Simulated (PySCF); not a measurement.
**CoO: charges calculation**

CoO (P-6m2, 2 atoms in the cell), computed with Kohn-Sham DFT of a periodic cell in Gaussian orbitals, PBE, DFT+U, DZVP-MOLOPT-SR/GTH-PBE (PySCF 2.14.0).

The structure was built on a prototype by a generator; it need not be a known phase. The run did not end well. It belongs to a series of runs on one base structure; here: hubbard u = 0. Figures and captions count atoms from 1; the log counts them from 0 in places.

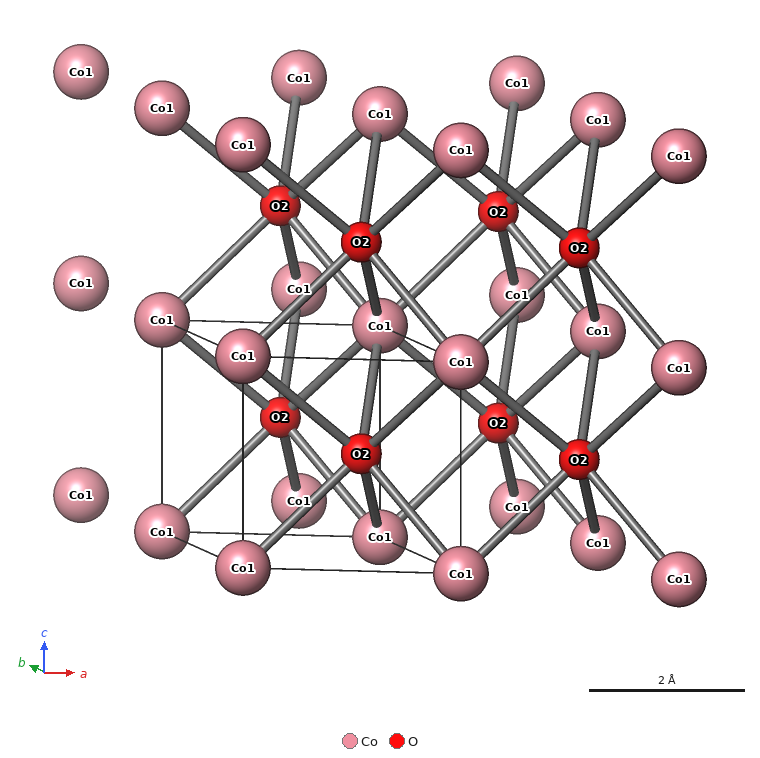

*The structure (ball-and-stick view of the cell of the calculation, repeated 2 × 2 × 2, seen slightly off an axis; atoms are numbered from 1 in the order of the input). An atom can appear more than once, as a periodic image.*

Near neighbours in the periodic cell (some may lie outside the picture): Co has 6 O at 2.16 Å; O has 6 Co at 2.16 Å.

Input file
```python
import json
import numpy as np
from pyscf.pbc import gto, scf, dft, df

cell = gto.Cell()
cell.basis = {'Co': 'DZVP-MOLOPT-SR-GTH-q17', 'O': 'DZVP-MOLOPT-SR-GTH-q6'}
cell.pseudo = {'Co': 'GTH-PBE-q17', 'O': 'GTH-PBE-q6'}
cell.fromfile('POSCAR', format='poscar')
cell.ke_cutoff = 311  # hartree
cell.exp_to_discard = 0.02
cell.precision = 1e-08
cell.max_memory = 5040  # MB
cell.verbose = 4
cell.build()

res = {}
kpts = cell.make_kpts([2, 2, 2])
mf = dft.KUKSpU(cell, kpts, xc='pbe', U_idx=['Co 3d'], U_val=[0.0], minao_ref='MINAO')
mf = mf.multigrid_numint()
mf = mf.smearing(sigma=0.00183747, method='fermi')  # hartree
mf.conv_tol = 1e-07
mf.max_cycle = 60
mf.damp = 0.85
mf.diis_start_cycle = 12

# start: the atomic guess with the open shell of each site polarised
moments = [2.0, 0.0]
shells = ['d', 'p']
dm = mf.get_init_guess()
dm = dm[0] + dm[1]
pop = np.einsum('kij,kji->i', dm, mf.get_ovlp()).real / len(dm)
p = np.zeros(cell.nao)
for i in range(cell.natm):
    idx = [j for j, l in enumerate(cell.ao_labels(fmt=None)) if l[0] == i and l[2][-1] == shells[i]]
    p[idx] = np.clip(moments[i] / max(pop[idx].sum(), 0.1), -1, 1)
w = (p[:, None] + p) / 2
dm0 = np.array([dm * (1 + w) / 2, dm * (1 - w) / 2])

# first stage: moment held at 3 a cell, wide smearing
sigma, tol, cycles = mf.sigma, mf.conv_tol, mf.max_cycle
mf.nelec = (13 * 8, 10 * 8)
mf.fix_spin, mf.sigma, mf.conv_tol, mf.max_cycle = True, 0.01, 1e-4, 20
mf.kernel(dm0)
dm0 = mf.make_rdm1()
mf.fix_spin, mf.sigma, mf.conv_tol, mf.max_cycle = False, sigma, tol, cycles

mf.kernel(dm0)
res.update(converged=bool(mf.converged), e_tot=mf.e_tot, nelec=cell.nelectron, nao=cell.nao, mesh=list(map(int, cell.mesh)), a=cell.lattice_vectors().tolist(), coords=cell.atom_coords().tolist(),
           mo_energy=[[x.tolist() for x in s] for s in mf.mo_energy], mo_occ=[[x.tolist() for x in s] for s in mf.mo_occ])
res.update(e_free=mf.e_free, e_zero=mf.e_zero)
res.update(kpts=cell.get_scaled_kpts(kpts).tolist())
res['parts'] = {k: float(np.real(v)) for k, v in mf.scf_summary.items() if np.isscalar(v)}
json.dump(res, open('results.json', 'w'))
if not mf.converged:
    raise SystemExit('SCF not converged')

print('levels (eV)')
for i, kp in enumerate(res['kpts'][:40]):
    for s in (0, 1):
        print('k %7.4f %7.4f %7.4f %s ' % (*kp, 'ud'[s]), ' '.join('%.3f' % (x * 27.211386) for x in res['mo_energy'][s][i][:20]))

# Mulliken populations
dm, s = np.asarray(mf.make_rdm1()), np.asarray(mf.get_ovlp())
sites = cell.aoslice_by_atom()[:, 2:]
pop = np.einsum('skij,kji->si', dm, s).real / len(kpts)
res['moments'] = [(pop[0] - pop[1])[a0:a1].sum() for a0, a1 in sites]
tot = pop[0] + pop[1]
res['mulliken'] = [cell.atom_charge(i) - tot[a0:a1].sum() for i, (a0, a1) in enumerate(sites)]
print('Mulliken charges', np.round(res['mulliken'], 5))
print('Mulliken moments', np.round(res['moments'], 5))
res['meta_lowdin'] = mf.mulliken_meta()[1].tolist()
res['done'] = True
json.dump(res, open('results.json', 'w'))
```

File POSCAR
```
CoO
1.0
    2.8562992300      0.0000000000      0.0000000000
   -1.4281496100      2.4736276900      0.0000000000
    0.0000000000      0.0000000000      2.7876065300
Co O
1 1
Direct
    0.0000000000      0.0000000000      0.0000000000
    0.6666666667      0.3333333333      0.5000000000
```

Run on 4 threads of Intel Xeon @ 2.50GHz (Skylake/Cascade Lake), 189 GiB of memory available, shared host.

Launch command:
```bash
OMP_NUM_THREADS=4 python -u run.py > log
```

The program's output
```
UserWarning: Electron number 23 and spin 0 are not consistent in cell

  warnings.warn('Electron number %d and spin %d are not consistent '
Discarded 0 diffused primitive functions, 0 contracted functions

******** <class 'pyscf.pbc.scf.smearing.SmearingKUKSpU'> ********
method = SmearingKUKSpU
initial guess = minao
damping factor = 0.85
level_shift factor = 0
DIIS = <class 'pyscf.scf.diis.CDIIS'>
diis_start_cycle = 12
diis_space = 8
diis_damp = 0
SCF conv_tol = 0.0001
SCF conv_tol_grad = None
SCF max_cycles = 20
direct_scf = True
direct_scf_tol = 1e-13

******** PBC SCF flags ********
N kpts = 8
Exchange divergence treatment (exxdiv) = ewald
    madelung (= occupied orbital energy shift) = 0.28004586781878144
    Total energy shift due to Ewald probe charge = -1/2 * Nelec*madelung = -3.22052747992
Smearing method = fermi
DF object = <pyscf.pbc.df.fft.FFTDF object>
number of electrons per cell  alpha = 104 beta = 80
XC functionals = pbe
small_rho_cutoff = 0
Uniform grid, mesh = [45 45 43]
Discarded 0 diffused primitive functions, 0 contracted functions
-------------------------------------------------------------------------------
U indices and values:
 10-14 [0 eV] ==> 0 Co 3dxy  0 Co 3dyz  0 Co 3dz^2 0 Co 3dxz  0 Co 3dx2-y2
-------------------------------------------------------------------------------
Set gradient conv threshold to 0.01
nelec by numeric integration = [12.50271803 10.50271803]
Discarded 0 diffused primitive functions, 0 contracted functions
-------------------------------------------------------------------------------
local rdm1 of atom 0 Co 3d:
spin 0
      3dxy     3dyz    3dz^2     3dxz  3dx2-y2
[[ 1.09062  0.       0.      -0.      -0.     ]
 [ 0.       1.08954 -0.       0.      -0.     ]
 [ 0.      -0.       1.09055 -0.       0.     ]
 [-0.       0.      -0.       1.08954  0.     ]
 [-0.      -0.       0.       0.       1.09062]]
spin 1
      3dxy     3dyz    3dz^2     3dxz  3dx2-y2
[[ 0.69517  0.       0.      -0.      -0.     ]
 [ 0.       0.69535 -0.       0.      -0.     ]
 [ 0.      -0.       0.6949  -0.       0.     ]
 [-0.       0.      -0.       0.69535  0.     ]
 [-0.      -0.       0.       0.       0.69517]]
-------------------------------------------------------------------------------
init E= -160.864513159258
    sigma = 0.01  Optimized mu_alpha = 0.93949178803  entropy = 1.62723311759
    sigma = 0.01  Optimized mu_beta  = 0.83564319385  entropy = 1.62723311759
nelec by numeric integration = [13. 10.]
Discarded 0 diffused primitive functions, 0 contracted functions
-------------------------------------------------------------------------------
local rdm1 of atom 0 Co 3d:
spin 0
      3dxy     3dyz    3dz^2     3dxz  3dx2-y2
[[ 0.49622  0.       0.       0.       0.     ]
 [ 0.       0.84689  0.      -0.       0.     ]
 [ 0.       0.       0.40081 -0.      -0.     ]
 [ 0.      -0.      -0.       0.84689 -0.     ]
 [ 0.       0.      -0.      -0.       0.49622]]
spin 1
      3dxy     3dyz    3dz^2     3dxz  3dx2-y2
[[ 0.13689 -0.      -0.      -0.      -0.     ]
 [-0.       0.09134 -0.      -0.      -0.     ]
 [-0.      -0.       0.27666  0.       0.     ]
 [-0.      -0.       0.       0.09134 -0.     ]
 [-0.      -0.       0.      -0.       0.13689]]
-------------------------------------------------------------------------------
    Total E(T) = -154.63031017731  Free energy = -154.646582508486  E0 = -154.638446342898
cycle= 1 E= -154.63031017731  delta_E= 6.23  |g|= 20.6  |ddm|= 13.7
    sigma = 0.01  Optimized mu_alpha = 0.646779630449  entropy = 1.95245089907
    sigma = 0.01  Optimized mu_beta  = 0.647599994981  entropy = 1.95245089907
nelec by numeric integration = [13. 10.]
Discarded 0 diffused primitive functions, 0 contracted functions
-------------------------------------------------------------------------------
local rdm1 of atom 0 Co 3d:
spin 0
      3dxy     3dyz    3dz^2     3dxz  3dx2-y2
[[ 0.93832 -0.       0.       0.       0.     ]
 [-0.       0.95328  0.      -0.       0.     ]
 [ 0.       0.       0.93461  0.      -0.     ]
 [ 0.      -0.       0.       0.95328 -0.     ]
 [ 0.       0.      -0.      -0.       0.93832]]
spin 1
      3dxy     3dyz    3dz^2     3dxz  3dx2-y2
[[ 0.44678  0.       0.      -0.       0.     ]
 [ 0.       0.23828  0.      -0.       0.     ]
 [ 0.       0.       0.45809 -0.      -0.     ]
 [-0.      -0.      -0.       0.23828 -0.     ]
 [ 0.       0.      -0.      -0.       0.44679]]
-------------------------------------------------------------------------------
    Total E(T) = -160.81057540158  Free energy = -160.83009991057  E0 = -160.820337656075
cycle= 2 E= -160.81057540158  delta_E= -6.18  |g|= 5.88  |ddm|= 11.8
    sigma = 0.01  Optimized mu_alpha = 0.564805453914  entropy = 2.20011584564
    sigma = 0.01  Optimized mu_beta  = 0.553912879492  entropy = 2.20011584564
nelec by numeric integration = [13. 10.]
Discarded 0 diffused primitive functions, 0 contracted functions
-------------------------------------------------------------------------------
local rdm1 of atom 0 Co 3d:
spin 0
      3dxy     3dyz    3dz^2     3dxz  3dx2-y2
[[ 0.97858 -0.       0.       0.       0.     ]
 [-0.       0.9638   0.      -0.       0.     ]
 [ 0.       0.       0.98533  0.      -0.     ]
 [ 0.      -0.       0.       0.9638   0.     ]
 [ 0.       0.      -0.       0.       0.97859]]
spin 1
      3dxy     3dyz    3dz^2     3dxz  3dx2-y2
[[ 0.52608  0.       0.      -0.       0.     ]
 [ 0.       0.3364   0.      -0.      -0.     ]
 [ 0.       0.       0.50879 -0.      -0.     ]
 [-0.      -0.      -0.       0.3364   0.     ]
 [ 0.      -0.      -0.       0.       0.52608]]
-------------------------------------------------------------------------------
    Total E(T) = -161.349136774208  Free energy = -161.371137932664  E0 = -161.360137353436
cycle= 3 E= -161.349136774208  delta_E= -0.539  |g|= 1.76  |ddm|= 2.59
    sigma = 0.01  Optimized mu_alpha = 0.544108554483  entropy = 2.12466021245
    sigma = 0.01  Optimized mu_beta  = 0.521211582229  entropy = 2.12466021245
nelec by numeric integration = [13. 10.]
Discarded 0 diffused primitive functions, 0 contracted functions
-------------------------------------------------------------------------------
local rdm1 of atom 0 Co 3d:
spin 0
      3dxy     3dyz    3dz^2     3dxz  3dx2-y2
[[ 0.98523 -0.       0.       0.       0.     ]
 [-0.       0.97549  0.      -0.       0.     ]
 [ 0.       0.       0.99024  0.      -0.     ]
 [ 0.      -0.       0.       0.97549  0.     ]
 [ 0.       0.      -0.       0.       0.98523]]
spin 1
      3dxy     3dyz    3dz^2     3dxz  3dx2-y2
[[ 0.55414  0.       0.      -0.       0.     ]
 [ 0.       0.38103  0.      -0.      -0.     ]
 [ 0.       0.       0.543   -0.      -0.     ]
 [-0.      -0.      -0.       0.38104  0.     ]
 [ 0.      -0.      -0.       0.       0.55414]]
-------------------------------------------------------------------------------
    Total E(T) = -161.404723966334  Free energy = -161.425970568459  E0 = -161.415347267397
cycle= 4 E= -161.404723966334  delta_E= -0.0556  |g|= 0.43  |ddm|= 0.859
    sigma = 0.01  Optimized mu_alpha = 0.535206331552  entropy = 2.11011071704
    sigma = 0.01  Optimized mu_beta  = 0.512289922627  entropy = 2.11011071704
nelec by numeric integration = [13. 10.]
Discarded 0 diffused primitive functions, 0 contracted functions
-------------------------------------------------------------------------------
local rdm1 of atom 0 Co 3d:
spin 0
      3dxy     3dyz    3dz^2     3dxz  3dx2-y2
[[ 0.98672 -0.       0.       0.       0.     ]
 [-0.       0.97915  0.      -0.       0.     ]
 [ 0.       0.       0.99105  0.      -0.     ]
 [ 0.      -0.       0.       0.97915 -0.     ]
 [ 0.       0.      -0.      -0.       0.98672]]
spin 1
      3dxy     3dyz    3dz^2     3dxz  3dx2-y2
[[ 0.55671 -0.       0.      -0.       0.     ]
 [-0.       0.38648  0.      -0.      -0.     ]
 [ 0.       0.       0.55466 -0.      -0.     ]
 [-0.      -0.      -0.       0.38648  0.     ]
 [ 0.      -0.      -0.       0.       0.55672]]
-------------------------------------------------------------------------------
    Total E(T) = -161.408768693033  Free energy = -161.429869800203  E0 = -161.419319246618
cycle= 5 E= -161.408768693033  delta_E= -0.00404  |g|= 0.244  |ddm|= 0.233
    sigma = 0.01  Optimized mu_alpha = 0.529576959311  entropy = 2.10147857962
    sigma = 0.01  Optimized mu_beta  = 0.508617573001  entropy = 2.10147857962
nelec by numeric integration = [13. 10.]
Discarded 0 diffused primitive functions, 0 contracted functions
-------------------------------------------------------------------------------
local rdm1 of atom 0 Co 3d:
spin 0
      3dxy     3dyz    3dz^2     3dxz  3dx2-y2
[[ 0.98736 -0.       0.       0.       0.     ]
 [-0.       0.98109 -0.      -0.       0.     ]
 [ 0.      -0.       0.99131  0.      -0.     ]
 [ 0.      -0.       0.       0.98109 -0.     ]
 [ 0.       0.      -0.      -0.       0.98736]]
spin 1
      3dxy     3dyz    3dz^2     3dxz  3dx2-y2
[[ 0.55621 -0.       0.      -0.       0.     ]
 [-0.       0.38545  0.      -0.       0.     ]
 [ 0.       0.       0.56181 -0.      -0.     ]
 [-0.      -0.      -0.       0.38545 -0.     ]
 [ 0.       0.      -0.      -0.       0.55621]]
-------------------------------------------------------------------------------
    Total E(T) = -161.410136636032  Free energy = -161.431151421828  E0 = -161.42064402893
cycle= 6 E= -161.410136636032  delta_E= -0.00137  |g|= 0.169  |ddm|= 0.143
```

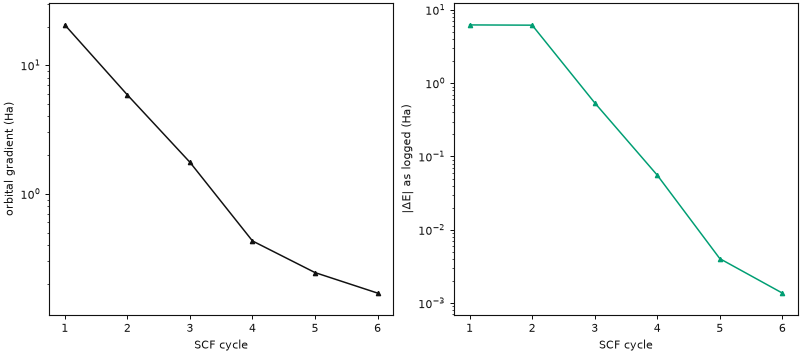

*Convergence of the self-consistent field: orbital gradient and size of the energy change against the SCF cycle.*

The run ended after 6 cycles.

```
    sigma = 0.01  Optimized mu_alpha = 0.525705887271  entropy = 2.09267351322
    sigma = 0.01  Optimized mu_beta  = 0.506645154678  entropy = 2.09267351322
```

Outcome

```tsv
quantity	value
outcome	stopped at the time limit
space group (tolerance 0.01 Å)	P-6m2 (187)
wall time	18 min (CPU time 72 min)
peak memory	0.64 GiB
```

Diagnosis

The run was cut off by its time limit, so the output is incomplete. Points of doubt noted for this run: coarse mesh.
